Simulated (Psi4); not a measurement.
## Run report: P2H4, excited-state calculation

P2H4, computed with TDDFT (BLYP)/6-31++G**, RKS (Psi4 1.11).

The geometry comes from this level: GFN2-xTB.

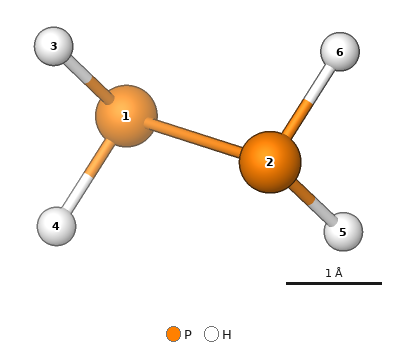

Figure 1. The input geometry (ball-and-stick view, seen at a tilt; atoms are numbered from 1 in the order of the input).

The input (input.inp)
```python
memory 1.6 GB

molecule {
  P     -0.283120    -0.174900    -1.025310
  P      0.283570     0.173040     1.022920
  H     -1.638040     0.064280    -0.786220
  H     -0.441740    -1.549570    -0.845880
  H      1.639250    -0.062150     0.789640
  H      0.440080     1.549300     0.844850
}

set basis 6-31++G**
set save_jk true

from psi4.driver.procrouting.response.scf_response import tdscf_excitations
E, wfn = energy('blyp', return_wfn=True)
states = tdscf_excitations(wfn, states=4, tda=False)
```

Launched with:
```bash
psi4 input.inp input.out -n 1
```

The program's output
```
Psi4 1.11 release

   => Loading Basis Set <=

    Name: 6-31++G**
    Role: ORBITAL
    Keyword: BASIS

         ---------------------------------------------------------
                                   SCF
                              RKS Reference
                        1 Threads,   1525 MiB Core
         ---------------------------------------------------------

  ==> Geometry <==

    Molecular point group: c1
    Full point group: C1

    Geometry (in Angstrom), charge = 0, multiplicity = 1:

       Center              X                  Y                   Z               Mass
    ------------   -----------------  -----------------  -----------------  -----------------
         P           -0.283324378781    -0.174055234373    -1.024224521586    30.973761998420
         P            0.283365621219     0.173884765627     1.024005478414    30.973761998420
         H           -1.638244378781     0.065124765627    -0.785134521586     1.007825032230
         H           -0.441944378781    -1.548725234373    -0.844794521586     1.007825032230
         H            1.639045621219    -0.061305234373     0.790725478414     1.007825032230
         H            0.439875621219     1.550144765627     0.845935478414     1.007825032230

  Running in c1 symmetry.

  Rotational constants: A =      2.23565  B =      0.20788  C =      0.20635 [cm^-1]
  Rotational constants: A =  67023.20662  B =   6232.11898  C =   6186.35603 [MHz]
  Nuclear repulsion =   91.209731348264143

  Charge       = 0
  Multiplicity = 1
  Electrons    = 34
  Nalpha       = 17
  Nbeta        = 17

  ==> Algorithm <==

  SCF Algorithm Type is DF.
  DIIS enabled.
  MOM disabled.
  Fractional occupation disabled.
  Guess Type is SAD.
  Energy threshold   = 1.00e-06
  Density threshold  = 1.00e-06
  Integral threshold = 1.00e-12

  ==> Primary Basis <==

  Basis Set: 6-31++G**
    Blend: 6-31++G**
    Number of shells: 36
    Number of basis functions: 70
    Number of Cartesian functions: 70
    Spherical Harmonics?: false
    Max angular momentum: 2

  ==> DFT Potential <==

   => LibXC <=

    Version 7.1.2

   => Composite Functional: BLYP <=

    BLYP GGA Exchange-Correlation Functional

    Deriv               =              1
    GGA                 =           TRUE
    Meta                =          FALSE

    Exchange Hybrid     =          FALSE
    MP2 Hybrid          =          FALSE

   => Exchange Functionals <=

    1.0000     XC_GGA_X_B88

   => Correlation Functionals <=

    1.0000     XC_GGA_C_LYP

   => LibXC Density Thresholds  <==

    XC_GGA_C_LYP:  1.00E-14
    XC_GGA_X_B88:  1.00E-15

   => Molecular Quadrature <=

    Radial Scheme          =       TREUTLER
    Pruning Scheme         =           NONE
    Nuclear Scheme         =       TREUTLER

    Blocking Scheme        =         OCTREE
    BS radius alpha        =              1
    Pruning alpha          =              1
    Radial Points          =             75
    Spherical Points       =            302
    Total Points           =         131735
    Total Blocks           =           1039
    Max Points             =            255
    Max Functions          =             69
    Weights Tolerance      =       1.00E-15

   => Loading Basis Set <=

    Name: (6-31++G** AUX)
    Role: JKFIT
    Keyword: DF_BASIS_SCF

  ==> Integral Setup <==

  DFHelper Memory: AOs need 0.019 GiB; user supplied 0.890 GiB.
  SCF_SUBTYPE=INCORE selected. In-core MEM_DF algorithm will be used.
  Using in-core AOs.

  ==> MemDFJK: Density-Fitted J/K Matrices <==

    J tasked:                   Yes
    K tasked:                    No
    wK tasked:                   No
    Memory [MiB]:               911
    Algorithm:                 Core
    Schwarz Cutoff:           1E-12
    Mask sparsity (%):       0.0408
    Fitting Condition:        1E-10

   => Auxiliary Basis Set <=

  Basis Set: (6-31++G** AUX)
    Blend: AUG-CC-PVDZ-JKFIT
    Number of shells: 128
    Number of basis functions: 440
    Number of Cartesian functions: 440
    Spherical Harmonics?: false
    Max angular momentum: 3

  Cached 100.0% of DFT collocation blocks in 0.228 [GiB].

  Minimum eigenvalue in the overlap matrix is 3.4772673749E-04.
  Reciprocal condition number of the overlap matrix is 3.9296409839E-05.
    Using symmetric orthogonalization.

  ==> Pre-Iterations <==

  SCF Guess: Superposition of Atomic Densities via on-the-fly atomic UHF (no occupation information).

   -------------------------
    Irrep   Nso     Nmo
   -------------------------
     A         70      70
   -------------------------
    Total      70      70
   -------------------------

  ==> Iterations <==

                           Total Energy        Delta E     RMS |[F,P]|

   @DF-RKS iter SAD:  -684.83485975733652   -6.84835e+02   0.00000e+00
   @DF-RKS iter   1:  -684.91386148863694   -7.90017e-02   5.80778e-03 DIIS/ADIIS
   @DF-RKS iter   2:  -684.89479852037994    1.90630e-02   6.35145e-03 DIIS/ADIIS
   @DF-RKS iter   3:  -685.03679337474352   -1.41995e-01   7.99489e-04 DIIS/ADIIS
   @DF-RKS iter   4:  -685.03926176208142   -2.46839e-03   1.08541e-04 DIIS/ADIIS
   @DF-RKS iter   5:  -685.03930567639406   -4.39143e-05   2.01904e-05 DIIS
   @DF-RKS iter   6:  -685.03930719718937   -1.52080e-06   3.88245e-06 DIIS
   @DF-RKS iter   7:  -685.03930724445377   -4.72644e-08   1.10715e-06 DIIS
   @DF-RKS iter   8:  -685.03930724826387   -3.81010e-09   5.08299e-07 DIIS
  Energy and wave function converged.

  ==> Post-Iterations <==

   Electrons on quadrature grid:
      Ntotal   =   34.0000044814 ; deviation = 4.481e-06

    Orbital Energies [Eh]
    ---------------------

    Doubly Occupied:

       1A    -76.391690     2A    -76.391630     3A     -6.316123
       4A     -6.316033     5A     -4.541622     6A     -4.541452
       7A     -4.541387     8A     -4.541307     9A     -4.536874
      10A     -4.536764    11A     -0.636411    12A     -0.533663
      13A     -0.378123    14A     -0.329028    15A     -0.313397
      16A     -0.289041    17A     -0.204981

    Virtual:

      18A     -0.032885    19A     -0.031357    20A     -0.014491
      21A      0.002029    22A      0.009639    23A      0.026987
      24A      0.031538    25A      0.040933    26A      0.054291
      27A      0.062739    28A      0.090646    29A      0.092322
      30A      0.105082    31A      0.117269    32A      0.119471
      33A      0.199287    34A      0.203462    35A      0.354277
      36A      0.365727    37A      0.374504    38A      0.388491
      39A      0.410086    40A      0.436722    41A      0.499602
      42A      0.504483    43A      0.555807    44A      0.580498
      45A      0.591443    46A      0.652768    47A      0.655538
      48A      0.676910    49A      0.705343    50A      0.763717
      51A      0.778081    52A      0.931245    53A      1.064776
      54A      1.111646    55A      1.154638    56A      1.168300
      57A      1.939116    58A      1.948984    59A      1.992141
      60A      2.010881    61A      2.067373    62A      2.133185
      63A      2.151332    64A      2.160530    65A      2.634118
      66A      2.636016    67A      2.728880    68A      2.730750
      69A      3.405518    70A      3.496582

    Final Occupation by Irrep:
              A
    DOCC [    17 ]
    NA   [    17 ]
    NB   [    17 ]

  @DF-RKS Final Energy:  -685.03930724826387

   => Energetics <=

    Nuclear Repulsion Energy =             91.2097313482641425
    One-Electron Energy =               -1127.6529293178084572
    Two-Electron Energy =                 399.3439066243043385
    DFT Exchange-Correlation Energy =     -47.9400159030237774
    Empirical Dispersion Energy =           0.0000000000000000
    VV10 Nonlocal Energy =                  0.0000000000000000
    Total Energy =                       -685.0393072482638672

Computation Completed

Properties will be evaluated at   0.000000,   0.000000,   0.000000 [a0]

Properties computed using the SCF density matrix

 Multipole Moments:

 ------------------------------------------------------------------------------------
     Multipole            Electronic (a.u.)      Nuclear  (a.u.)        Total (a.u.)
 ------------------------------------------------------------------------------------

 L = 1.  Multiply by 2.5417464519 to convert [e a0] to [Debye]
 Dipole X            :          0.0017921           -0.0012262            0.0005659
 Dipole Y            :         -0.0057265            0.0050683           -0.0006582
 Dipole Z            :         -0.0073968            0.0065125           -0.0008843
 Magnitude           :                                                    0.0012392

 ------------------------------------------------------------------------------------

	total time  =          2 seconds =       0.03 minutes

******************************************************************************************
**********                               WARNING                                **********
**********       The names of excited state variables changed between 1.5       **********
**********     and 1.6. For a quick solution, remove the symmetry specifier     **********
**********   from the variable name. For full details, see 'Notes on Psivars'   **********
**********                        in the documentation.                         **********
******************************************************************************************

         ---------------------------------------------------------
                         TDSCF excitation energies
         ---------------------------------------------------------

  ==> Options <==

     Residual threshold  : 1.0000e-04
     Initial guess       : denominators
     Reference           : RHF
     Solver type         : RPA (Hamiltonian)

  ==> Requested Excitations <==

      4 singlet states with A symmetry

  ==> Seeking the lowest 4 singlet states with A symmetry

                        Generalized Hamiltonian Solver

  ==> Options <==

    Max number of iterations        = 60
    Eigenvector tolerance           = 1.0000e-04
    Max number of expansion vectors = 800

  => Iterations <=
                              Max[D[value]]     Max[|R|]   # vectors
  HamiltonianSolver iter   1:   2.16870e-01  8.77459e-02     16
  HamiltonianSolver iter   2:   4.12332e-03  3.31736e-02     20
  HamiltonianSolver iter   3:   2.26616e-04  9.68075e-03     28
  HamiltonianSolver iter   4:   1.50344e-05  3.97741e-03     36
  HamiltonianSolver iter   5:   1.83971e-06  1.67829e-03     44
  HamiltonianSolver iter   6:   2.39452e-07  7.57444e-04     52
  HamiltonianSolver iter   7:   4.01291e-08  3.35528e-04     60
  HamiltonianSolver iter   8:   8.42363e-09  1.00706e-04     66
  HamiltonianSolver iter   9:   9.40387e-10  5.33542e-05     68      Converged

******************************************************************************************
**********                               WARNING                                **********
**********  Length-gauge rotatory strengths are **NOT** gauge-origin invariant  **********
******************************************************************************************

                                    Excitation Energy         Total Energy        Oscillator Strength             Rotatory Strength
     #   Sym: GS->ES (Trans)        au              eV              au          au (length)    au (velocity)    au (length)    au (velocity)
    ---- -------------------- --------------- --------------- --------------- --------------- --------------- --------------- ---------------
     1        A->A (1 A)       0.17470         4.75392        -684.86460       0.0000          0.0000          0.0010          0.0015
     2        A->A (1 A)       0.19054         5.18488        -684.84877       0.2150          0.2691         -0.0005         -0.0007
     3        A->A (1 A)       0.20092         5.46725        -684.83839       0.0000          0.0000         -0.0006         -0.0006
     4        A->A (1 A)       0.21421         5.82908        -684.82509       0.0286          0.0529         -0.0008         -0.0011

Contributing excitations and de-excitations
Only contributions with abs(coeff) > 1.00e-01 will be printed:

Excited State    1 (1 A):   0.17470 au   260.80 nm f = 0.0000
  Sums of squares: Xssq =  1.000525e+00; Yssq =  5.252114e-04; Xssq - Yssq =  1.000000e+00
     17a  ->  18a    -0.997481 (99.497%)

Excited State    2 (1 A):   0.19054 au   239.13 nm f = 0.2150
  Sums of squares: Xssq =  1.003970e+00; Yssq =  3.969965e-03; Xssq - Yssq =  1.000000e+00
     15a  ->  19a    -0.103344 ( 1.068%)
     17a  ->  19a    -0.935456 (87.508%)
     17a  ->  22a    -0.299566 ( 8.974%)
     17a  ->  25a    -0.142341 ( 2.026%)

Excited State    3 (1 A):   0.20092 au   226.78 nm f = 0.0000
  Sums of squares: Xssq =  1.002245e+00; Yssq =  2.244789e-03; Xssq - Yssq =  1.000000e+00
     16a  ->  21a    -0.115962 ( 1.345%)
     17a  ->  20a     0.988841 (97.781%)

Excited State    4 (1 A):   0.21421 au   212.70 nm f = 0.0286
  Sums of squares: Xssq =  1.001286e+00; Yssq =  1.286070e-03; Xssq - Yssq =  1.000000e+00
     16a  ->  20a    -0.147459 ( 2.174%)
     17a  ->  21a     0.970992 (94.282%)
     17a  ->  23a     0.171821 ( 2.952%)

******************************************************************************************
**********                               WARNING                                **********
**********       The names of excited state variables changed between 1.5       **********
**********     and 1.6. For a quick solution, remove the symmetry specifier     **********
**********   from the variable name. For full details, see 'Notes on Psivars'   **********
**********                        in the documentation.                         **********
******************************************************************************************

    Psi4 run time: 0:00:09.26
```

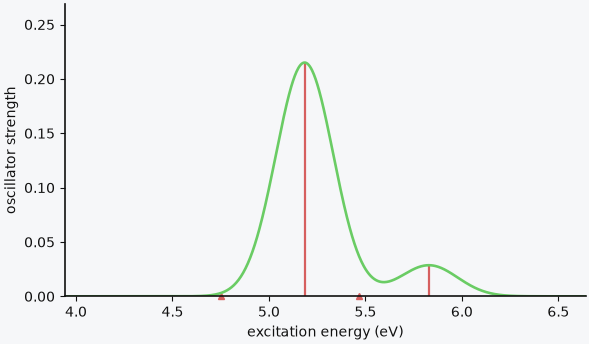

Figure 2. Computed excitations as sticks (degenerate states added up, dark ones marked on the axis), with a Gaussian envelope of 0.35 eV full width at half maximum, scaled to the tallest. Of the 4 states the lowest lies at 4.75 eV (f = 0.000); the strongest line is at 5.18 eV, or 239 nm (f = 0.215).

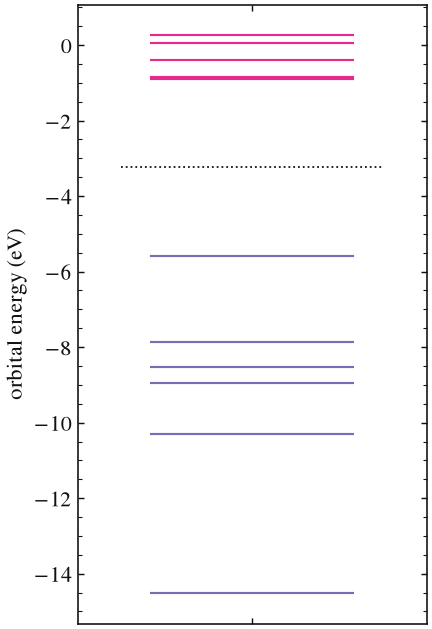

Figure 3. Orbital energies near the frontier; the dotted line parts filled from empty levels, and levels within 0.02 eV of each other stand side by side. Highest filled −5.58 eV, lowest empty −0.89 eV, 4.69 eV apart.

Summary

| quantity | value |
| --- | --- |
| outcome | converged |
| total energy | −685.039307 hartree |
| basis functions | 70 |
| HOMO | −5.58 eV |
| LUMO | −0.89 eV |
| dipole moment | 0.00 D |
| lowest excitation | 4.75 eV |
| hardware | 1 thread of Intel Xeon (Granite Rapids), 16 GiB of memory available, shared host |
| wall time | 10 s |
| peak memory | 0.46 GiB |
